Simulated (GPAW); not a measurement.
## PNH4O: property calculation

PNH4O, computed with PBE/dzp, scalar-relativistic datasets (GPAW 26.7.0).

The geometry comes from this level: GFN2-xTB.

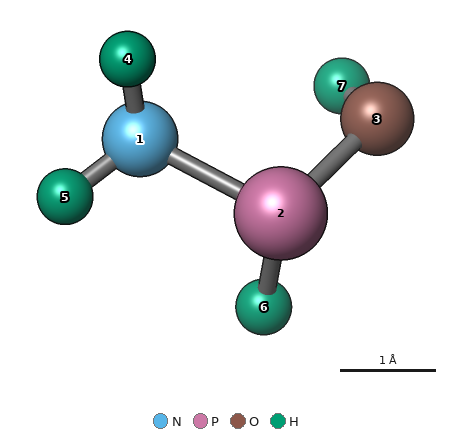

The input geometry (ball-and-stick view, seen at a tilt; atoms are numbered from 1 in the order of the input). Bond lengths as drawn: H–N 1.01 to 1.02 Å, H–O 0.96 Å, H–P 1.42 Å, N–P 1.73 Å and O–P 1.62 Å.

Summary

```tsv
quantity	value
outcome	converged
energy relative to the program's reference atoms	−33.0281 eV
basis functions	59
largest force	2.115 eV/Å
HOMO	−4.92 eV
LUMO	0.10 eV
dipole moment	1.95 D
hardware	1 thread of Intel Xeon (Granite Rapids), 12 GiB of memory available, shared host
wall time	11 s
peak memory	0.68 GiB
```

Input file (sp.py)
```python
import numpy as np
from ase.io import read
from ase.units import Debye
from gpaw import GPAW

# Structure
molecule = read('run.xyz')
molecule.center(vacuum=4.5)

# Calculator
dft = GPAW(mode='lcao', basis='dzp', h=0.18, xc='PBE', maxiter=150, txt='-')
molecule.calc = dft

energy = molecule.get_potential_energy()
print(f'Energy = {energy:.5f} eV')
forces = molecule.get_forces()
print('Forces (eV/Ang)')
for symbol, f in zip(molecule.symbols, forces):
    print(f'{symbol:2} {f[0]:9.4f} {f[1]:9.4f} {f[2]:9.4f}')
dipole = molecule.get_dipole_moment() / Debye
print(f'Dipole: {np.linalg.norm(dipole):.3f} D')
homo, lumo = dft.get_homo_lumo()
print(f'HOMO: {homo:.3f} eV')
print(f'LUMO: {lumo:.3f} eV')
print(f'Gap: {lumo - homo:.3f} eV')
```

File run.xyz
```
7

N     -0.662380     0.378140    -0.585860
P      0.162460     0.230150     0.926840
O      1.558910    -0.373560     0.366280
H     -0.325640     1.190710    -1.098480
H     -1.656320     0.508330    -0.439050
H     -0.512760    -0.983900     1.227060
H      1.435740    -0.949870    -0.396790
```

Command:
```bash
OMP_NUM_THREADS=1 python sp.py
```

The program's output
```
__  _  _
 | _ |_)|_||  |
 |__||  | ||/\| - 26.7.0

units:  Angstrom and eV
cores:  1
OpenMP: False

Versions:
  Python: 3.12.14
  ASE:    3.29.0
  Numpy:  2.5.5
  Scipy:  1.18.1
  Libxc:  7.0.0

        _gpaw.cpython-312-x86_64-linux-gnu.so

Input parameters:
  mode=LCAO(),
  basis={'default': 'dzp'},
  h=0.18,
  maxiter=150,
  xc=XC(name='PBE')
        .-----------------------------.
       /|                             |
      / |                             |
     /  |                             |
    /   |                             |
   /    |                             |
  /     |                             |
 *      |                             |
 |      |                             |
 |      |           P                 |
 |      |         H    O              |
 |      |       H N H                 |
 |      |             H               |
 |      |                             |
 |      .-----------------------------.
 |     /                             /
 |    /                             /
 |   /                             /
 |  /                             /
 | /                             /
 |/                             /
 *-----------------------------*

Atoms  # Å, Bohr magnetons
|   | symbol |        x |        y |        z |    initial magnetic moments |
|---|--------|----------|----------|----------|-----------------------------|
| 0 |      N | 5.493940 | 5.862040 | 5.012620 | ( 0.0000,  0.0000,  0.0000) |
| 1 |      P | 6.318780 | 5.714050 | 6.525320 | ( 0.0000,  0.0000,  0.0000) |
| 2 |      O | 7.715230 | 5.110340 | 5.964760 | ( 0.0000,  0.0000,  0.0000) |
| 3 |      H | 5.830680 | 6.674610 | 4.500000 | ( 0.0000,  0.0000,  0.0000) |
| 4 |      H | 4.500000 | 5.992230 | 5.159430 | ( 0.0000,  0.0000,  0.0000) |
| 5 |      H | 5.643560 | 4.500000 | 6.825540 | ( 0.0000,  0.0000,  0.0000) |
| 6 |      H | 7.592060 | 4.534030 | 5.201690 | ( 0.0000,  0.0000,  0.0000) |

Unit cell  # Å
| periodic |         x |         y |         z |   lengths |    angles |
|----------|-----------|-----------|-----------|-----------|-----------|
|       no | 12.215230 |  0.000000 |  0.000000 | 12.215230 | 90.000000 |
|       no |  0.000000 | 11.174610 |  0.000000 | 11.174610 | 90.000000 |
|       no |  0.000000 |  0.000000 | 11.325540 | 11.325540 | 90.000000 |

Number of symmetries: 1
Symmetry operations  # r_c * U_cc + t_c -> r_c
|   | kind |            matrix            |
|---|------|------------------------------|
| 0 |  E   |  1, 0, 0,  0, 1, 0,  0, 0, 1 |

BZ-sampling:
  Number of BZ points: 1
  Number of IBZ points: 1

  Monkhorst-Pack size: [1, 1, 1]
  Monkhorst-Pack shift: [0, 0, 0]

K-points  # in reciprocal-cell coordinates
|   |                                coordinates |     weight |
|---|--------------------------------------------|------------|
| 0 | (  0.00000000,   0.00000000,   0.00000000) | 1.00000000 |

basis functions: 59
Spin-components: 1 (collinear spins)
Bands:           16
Projectors:      27
Spin-degeneracy: 2
Datatype:        <class 'float'>

  Storage: CPU
  Wave functions: 7_552 bytes (7_552 per core)

Parallelization:
  kpt:    1
  domain: 1
  band:   1

Density:
  Valence electrons: 20.0
  Components: 1
  Grid points: [68 64 64]
  Charge: 0.0  # |e|

Potential:
  Grid points: [68 64 64]

species:
  N:
    name:    Nitrogen
    Z:       7.0
    valence: 5
    core:    2
    charge:  0.0  # [|e|]
    file:    N.PBE.gz
    compensation charges:
      type: gauss
      rc: 0.18  # [Å]
      lmax: 2
    cutoffs:
      filter: 1.11  # [Å]
      core: 0.96  # [Å]
    projectors
    | kind |    occ | energy [eV] | rcut [Å] |
    |------|--------|-------------|----------|
    |   2s |  2.000 |     -18.583 |    0.603 |
    |   2p |  3.000 |      -7.089 |    0.529 |
    |    s |        |       8.629 |    0.603 |
    |    p |        |      20.123 |    0.529 |
    |    d |        |       0.000 |    0.577 |

    LCAO basis set for N:
      Name: dzp
      File: N.dzp.basis.gz
      Number of radial functions: 5
      Number of spherical harmonics: 13
        l=0, rc=4.8594 Bohr: 2s-sz confined orbital
        l=1, rc=6.0625 Bohr: 2p-sz confined orbital
        l=0, rc=2.6094 Bohr: 2s-dz split-valence wave
        l=1, rc=3.2656 Bohr: 2p-dz split-valence wave
        l=2, rc=6.0625 Bohr: d-type Gaussian polarization
      Number of RI-basis functions 0

  P:
    name:    Phosphorus
    Z:       15.0
    valence: 5
    core:    10
    charge:  0.0  # [|e|]
    file:    P.PBE.gz
    compensation charges:
      type: gauss
      rc: 0.30  # [Å]
      lmax: 2
    cutoffs:
      filter: 1.69  # [Å]
      core: 1.81  # [Å]
    projectors
    | kind |    occ | energy [eV] | rcut [Å] |
    |------|--------|-------------|----------|
    |   3s |  2.000 |     -13.968 |    0.953 |
    |   3p |  3.000 |      -5.506 |    0.953 |
    |    s |        |      13.244 |    0.953 |
    |    p |        |      21.705 |    0.953 |
    |    d |        |       0.000 |    0.953 |

    LCAO basis set for P:
      Name: dzp
      File: P.dzp.basis.gz
      Number of radial functions: 5
      Number of spherical harmonics: 13
        l=0, rc=6.0938 Bohr: 3s-sz confined orbital
        l=1, rc=7.7031 Bohr: 3p-sz confined orbital
        l=0, rc=3.4375 Bohr: 3s-dz split-valence wave
        l=1, rc=4.4688 Bohr: 3p-dz split-valence wave
        l=2, rc=7.7031 Bohr: d-type Gaussian polarization
      Number of RI-basis functions 0

  O:
    name:    Oxygen
    Z:       8.0
    valence: 6
    core:    2
    charge:  0.0  # [|e|]
    file:    O.PBE.gz
    compensation charges:
      type: gauss
      rc: 0.21  # [Å]
      lmax: 2
    cutoffs:
      filter: 1.17  # [Å]
      core: 0.83  # [Å]
    projectors
    | kind |    occ | energy [eV] | rcut [Å] |
    |------|--------|-------------|----------|
    |   2s |  2.000 |     -23.961 |    0.688 |
    |   2p |  4.000 |      -9.029 |    0.598 |
    |    s |        |       3.251 |    0.688 |
    |    p |        |      18.182 |    0.598 |
    |    d |        |       0.000 |    0.619 |

    LCAO basis set for O:
      Name: dzp
      File: O.dzp.basis.gz
      Number of radial functions: 5
      Number of spherical harmonics: 13
        l=0, rc=4.3438 Bohr: 2s-sz confined orbital
        l=1, rc=5.3906 Bohr: 2p-sz confined orbital
        l=0, rc=2.2969 Bohr: 2s-dz split-valence wave
        l=1, rc=2.8906 Bohr: 2p-dz split-valence wave
        l=2, rc=5.3906 Bohr: d-type Gaussian polarization
      Number of RI-basis functions 0

  H:
    name:    Hydrogen
    Z:       1.0
    valence: 1
    core:    0
    charge:  0.0  # [|e|]
    file:    H.PBE.gz
    compensation charges:
      type: gauss
      rc: 0.15  # [Å]
      lmax: 2
    cutoffs:
      filter: 0.85  # [Å]
      core: 0.53  # [Å]
    projectors
    | kind |    occ | energy [eV] | rcut [Å] |
    |------|--------|-------------|----------|
    |   1s |  1.000 |      -6.494 |    0.476 |
    |    s |        |      20.717 |    0.476 |
    |    p |        |       0.000 |    0.476 |

    LCAO basis set for H:
      Name: dzp
      File: H.dzp.basis.gz
      Number of radial functions: 3
      Number of spherical harmonics: 5
        l=0, rc=6.4219 Bohr: 1s-sz confined orbital
        l=0, rc=3.6094 Bohr: 1s-dz split-valence wave
        l=1, rc=6.4219 Bohr: p-type Gaussian polarization
      Number of RI-basis functions 0

Reference energy: -12875.448113  # eV

eigensolver:
  <gpaw.new.lcao.eigensolver.LCAOEigensolver object at 0x7a1c72f9ff50>
density mixing:
  MSR1-Mixer
  Pratt-step length: 0.05
  Maximum mixing coefficient: 0.75
  Old densities: 10
  SVD Regularization: 0.005
  Good broyden scale: 1.0
  Trust region scale: 1.0
  Backstep threshold: 4.0
  History deletion threshold: 6.0
  Fourier metric: weight=20.0, sigma=0.015

occupation numbers:
  # Zero width

FastPoissonSolver using
    Stencil: 6*3+1=19 point O(h^6) finite-difference Laplacian
    FFT axes: []
    FST axes: [np.int64(1), np.int64(2), np.int64(0)]

xc functional:
  name: PBE with 2 nearest neighbor stencil
interpolation: tri-quintic # 5. degree polynomial

        .-----------------------------.
       /|                             |
      / |                             |
     /  |                             |
    /   |                             |
   /    |                             |
  /     |                             |
 *      |                             |
 |      |                             |
 |      |           P                 |
 |      |         H    O              |
 |      |       H N H                 |
 |      |             H               |
 |      |                             |
 |      .-----------------------------.
 |     /                             /
 |    /                             /
 |   /                             /
 |  /                             /
 | /                             /
 |/                             /
 *-----------------------------*

Atoms  # Å, Bohr magnetons
|   | symbol |        x |        y |        z |    initial magnetic moments |
|---|--------|----------|----------|----------|-----------------------------|
| 0 |      N | 5.493940 | 5.862040 | 5.012620 | ( 0.0000,  0.0000,  0.0000) |
| 1 |      P | 6.318780 | 5.714050 | 6.525320 | ( 0.0000,  0.0000,  0.0000) |
| 2 |      O | 7.715230 | 5.110340 | 5.964760 | ( 0.0000,  0.0000,  0.0000) |
| 3 |      H | 5.830680 | 6.674610 | 4.500000 | ( 0.0000,  0.0000,  0.0000) |
| 4 |      H | 4.500000 | 5.992230 | 5.159430 | ( 0.0000,  0.0000,  0.0000) |
| 5 |      H | 5.643560 | 4.500000 | 6.825540 | ( 0.0000,  0.0000,  0.0000) |
| 6 |      H | 7.592060 | 4.534030 | 5.201690 | ( 0.0000,  0.0000,  0.0000) |

Unit cell  # Å
| periodic |         x |         y |         z |   lengths |    angles |
|----------|-----------|-----------|-----------|-----------|-----------|
|       no | 12.215230 |  0.000000 |  0.000000 | 12.215230 | 90.000000 |
|       no |  0.000000 | 11.174610 |  0.000000 | 11.174610 | 90.000000 |
|       no |  0.000000 |  0.000000 | 11.325540 | 11.325540 | 90.000000 |

Number of symmetries: 1
Symmetry operations  # r_c * U_cc + t_c -> r_c
|   | kind |            matrix            |
|---|------|------------------------------|
| 0 |  E   |  1, 0, 0,  0, 1, 0,  0, 0, 1 |

BZ-sampling:
  Number of BZ points: 1
  Number of IBZ points: 1

  Monkhorst-Pack size: [1, 1, 1]
  Monkhorst-Pack shift: [0, 0, 0]

K-points  # in reciprocal-cell coordinates
|   |                                coordinates |     weight |
|---|--------------------------------------------|------------|
| 0 | (  0.00000000,   0.00000000,   0.00000000) | 1.00000000 |

basis functions: 59
Spin-components: 1 (collinear spins)
Bands:           16
Projectors:      27
Spin-degeneracy: 2
Datatype:        <class 'float'>

  Storage: CPU
  Wave functions: 7_552 bytes (7_552 per core)

Parallelization:
  kpt:    1
  domain: 1
  band:   1

Density:
  Valence electrons: 20.0
  Components: 1
  Grid points: [68 64 64]
  Charge: 0.0  # |e|

Potential:
  Grid points: [68 64 64]

species:
  N:
    name:    Nitrogen
    Z:       7.0
    valence: 5
    core:    2
    charge:  0.0  # [|e|]
    file:    N.PBE.gz
    compensation charges:
      type: gauss
      rc: 0.18  # [Å]
      lmax: 2
    cutoffs:
      filter: 1.11  # [Å]
      core: 0.96  # [Å]
    projectors
    | kind |    occ | energy [eV] | rcut [Å] |
    |------|--------|-------------|----------|
    |   2s |  2.000 |     -18.583 |    0.603 |
    |   2p |  3.000 |      -7.089 |    0.529 |
    |    s |        |       8.629 |    0.603 |
    |    p |        |      20.123 |    0.529 |
    |    d |        |       0.000 |    0.577 |

    LCAO basis set for N:
      Name: dzp
      File: N.dzp.basis.gz
      Number of radial functions: 5
      Number of spherical harmonics: 13
        l=0, rc=4.8594 Bohr: 2s-sz confined orbital
        l=1, rc=6.0625 Bohr: 2p-sz confined orbital
        l=0, rc=2.6094 Bohr: 2s-dz split-valence wave
        l=1, rc=3.2656 Bohr: 2p-dz split-valence wave
        l=2, rc=6.0625 Bohr: d-type Gaussian polarization
      Number of RI-basis functions 0

  P:
    name:    Phosphorus
    Z:       15.0
    valence: 5
    core:    10
    charge:  0.0  # [|e|]
    file:    P.PBE.gz
    compensation charges:
      type: gauss
      rc: 0.30  # [Å]
      lmax: 2
    cutoffs:
      filter: 1.69  # [Å]
      core: 1.81  # [Å]
    projectors
    | kind |    occ | energy [eV] | rcut [Å] |
    |------|--------|-------------|----------|
    |   3s |  2.000 |     -13.968 |    0.953 |
    |   3p |  3.000 |      -5.506 |    0.953 |
    |    s |        |      13.244 |    0.953 |
    |    p |        |      21.705 |    0.953 |
    |    d |        |       0.000 |    0.953 |

    LCAO basis set for P:
      Name: dzp
      File: P.dzp.basis.gz
      Number of radial functions: 5
      Number of spherical harmonics: 13
        l=0, rc=6.0938 Bohr: 3s-sz confined orbital
        l=1, rc=7.7031 Bohr: 3p-sz confined orbital
        l=0, rc=3.4375 Bohr: 3s-dz split-valence wave
        l=1, rc=4.4688 Bohr: 3p-dz split-valence wave
        l=2, rc=7.7031 Bohr: d-type Gaussian polarization
      Number of RI-basis functions 0

  O:
    name:    Oxygen
    Z:       8.0
    valence: 6
    core:    2
    charge:  0.0  # [|e|]
    file:    O.PBE.gz
    compensation charges:
      type: gauss
      rc: 0.21  # [Å]
      lmax: 2
    cutoffs:
      filter: 1.17  # [Å]
      core: 0.83  # [Å]
    projectors
    | kind |    occ | energy [eV] | rcut [Å] |
    |------|--------|-------------|----------|
    |   2s |  2.000 |     -23.961 |    0.688 |
    |   2p |  4.000 |      -9.029 |    0.598 |
    |    s |        |       3.251 |    0.688 |
    |    p |        |      18.182 |    0.598 |
    |    d |        |       0.000 |    0.619 |

    LCAO basis set for O:
      Name: dzp
      File: O.dzp.basis.gz
      Number of radial functions: 5
      Number of spherical harmonics: 13
        l=0, rc=4.3438 Bohr: 2s-sz confined orbital
        l=1, rc=5.3906 Bohr: 2p-sz confined orbital
        l=0, rc=2.2969 Bohr: 2s-dz split-valence wave
        l=1, rc=2.8906 Bohr: 2p-dz split-valence wave
        l=2, rc=5.3906 Bohr: d-type Gaussian polarization
      Number of RI-basis functions 0

  H:
    name:    Hydrogen
    Z:       1.0
    valence: 1
    core:    0
    charge:  0.0  # [|e|]
    file:    H.PBE.gz
    compensation charges:
      type: gauss
      rc: 0.15  # [Å]
      lmax: 2
    cutoffs:
      filter: 0.85  # [Å]
      core: 0.53  # [Å]
    projectors
    | kind |    occ | energy [eV] | rcut [Å] |
    |------|--------|-------------|----------|
    |   1s |  1.000 |      -6.494 |    0.476 |
    |    s |        |      20.717 |    0.476 |
    |    p |        |       0.000 |    0.476 |

    LCAO basis set for H:
      Name: dzp
      File: H.dzp.basis.gz
      Number of radial functions: 3
      Number of spherical harmonics: 5
        l=0, rc=6.4219 Bohr: 1s-sz confined orbital
        l=0, rc=3.6094 Bohr: 1s-dz split-valence wave
        l=1, rc=6.4219 Bohr: p-type Gaussian polarization
      Number of RI-basis functions 0

Reference energy: -12875.448113  # eV

eigensolver:
  <gpaw.new.lcao.eigensolver.LCAOEigensolver object at 0x7a1c6a861010>
density mixing:
  MSR1-Mixer
  Pratt-step length: 0.05
  Maximum mixing coefficient: 0.75
  Old densities: 10
  SVD Regularization: 0.005
  Good broyden scale: 1.0
  Trust region scale: 1.0
  Backstep threshold: 4.0
  History deletion threshold: 6.0
  Fourier metric: weight=20.0, sigma=0.015

occupation numbers:
  # Zero width

FastPoissonSolver using
    Stencil: 6*3+1=19 point O(h^6) finite-difference Laplacian
    FFT axes: []
    FST axes: [np.int64(1), np.int64(2), np.int64(0)]

xc functional:
  name: PBE with 2 nearest neighbor stencil
interpolation: tri-quintic # 5. degree polynomial

Initialization done in: 5.407 s

convergence criteria:
- Maximum [total energy] change in last 3 cyles: 0.0005 eV / valence electron
- Maximum integral of absolute [dens]ity change: 0.0001 electrons / valence electron
- Maximum integral of absolute [eigenst]ate change: 4e-08 eV^2 / valence electron
maximum number of iterations: 150

SCF iterations
|iter     |     time |      energy | eigst |  dens |
|---------|----------|-------------|-------|-------|
|iter:   1| 00:00:05 |  -35.478970 |      c|       |
|iter:   2| 00:00:06 |  -34.917888 |      c| -0.71 |
|iter:   3| 00:00:07 |  -33.069036 |      c| -0.75 |
|iter:   4| 00:00:07 |  -33.036548 |      c| -1.32 |
|iter:   5| 00:00:08 |  -33.028158 |      c| -1.71 |
|iter:   6| 00:00:08 |  -33.028073c|      c| -2.62 |
|iter:   7| 00:00:09 |  -33.028073c|      c| -3.11 |
|iter:   8| 00:00:10 |  -33.028072c|      c| -3.75 |
|iter:   9| 00:00:10 |  -33.028072c|      c| -4.17c|

Converged in 9 steps
SCF loop duration: 4.778 s (0.531 s/step)
Energy contributions relative to reference atoms: (reference = -12875.448113)

Energy contributions:
  Kinetic:          37.279108
  Coulomb:         -36.544157
  Zero:              0.328325
  External:          0.000000
  Xc:              -34.091349
  Entropy:           0.000000
  Spinorbit:         0.000000
  ----------------------------
  Free energy:     -33.028072
  Extrapolated:    -33.028072

dipole moment: (-0.298855, 0.028013, -0.272645)  # |e|*Ang

Fermi level: -2.407
Eigenvalues  # (at kpt = [0.000, 0.000, 0.000])
| band index |      eig [eV] | occ [0-2] |
|------------|---------------|-----------|
|          0 |       -25.457 |     2.000 |
|        ... |               |           |
|          2 |       -15.191 |     2.000 |
|          3 |       -12.591 |     2.000 |
|          4 |       -11.974 |     2.000 |
|          5 |        -9.829 |     2.000 |
|          6 |        -8.799 |     2.000 |
|          7 |        -7.567 |     2.000 |
|          8 |        -6.988 |     2.000 |
|          9 |        -4.916 |     2.000 |
|         10 |         0.103 |     0.000 |
|         11 |         0.461 |     0.000 |
|         12 |         2.110 |     0.000 |
|         13 |         2.768 |     0.000 |
|         14 |         2.979 |     0.000 |
|         15 |         3.451 |     0.000 |

Gap: 5.019 eV
Transition (v -> c):
  (s=0, k=0, n=9, [0.00, 0.00, 0.00]) -> (s=0, k=0, n=10, [0.00, 0.00, 0.00])
No difference between direct/indirect transitions
vacuum-level: 0.000  # V
Energy = -33.02807 eV

Forces  # eV/Ang
|        x |        y |        z |
|----------|----------|----------|
|  0.23872 | -0.69216 | -0.71089 |  # N    0
| -0.38989 |  1.02869 |  1.03320 |  # P    1
|  2.03822 |  0.33808 |  0.45361 |  # O    2
|  0.19307 |  0.80301 | -0.26817 |  # H    3
| -1.08226 |  0.06305 |  0.05779 |  # H    4
| -0.66756 | -0.64860 |  0.32686 |  # H    5
| -0.31981 | -0.82741 | -0.96144 |  # H    6

Force computation time: 0.167  # s
Forces (eV/Ang)
N     0.2387   -0.6922   -0.7109
P    -0.3899    1.0287    1.0332
O     2.0382    0.3381    0.4536
H     0.1931    0.8030   -0.2682
H    -1.0823    0.0630    0.0578
H    -0.6676   -0.6486    0.3269
H    -0.3198   -0.8274   -0.9614
Dipole: 1.948 D
HOMO: -4.916 eV
LUMO: 0.103 eV
Gap: 5.019 eV
```

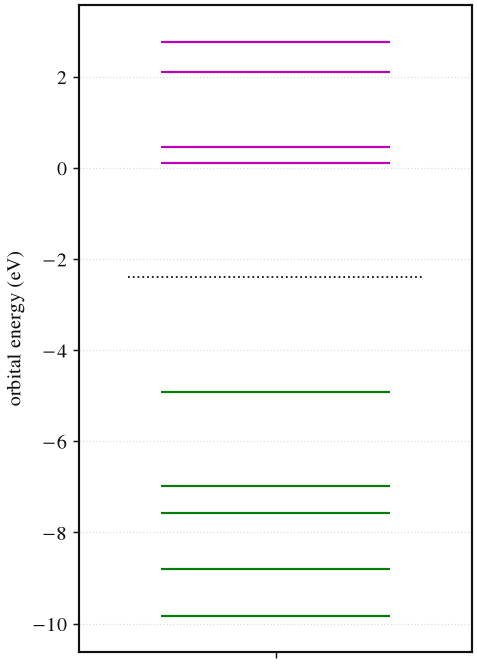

Orbital energies near the frontier; the dotted line parts filled from empty levels, and levels within 0.02 eV of each other stand side by side. Highest filled −4.92 eV, lowest empty 0.10 eV, 5.02 eV apart.
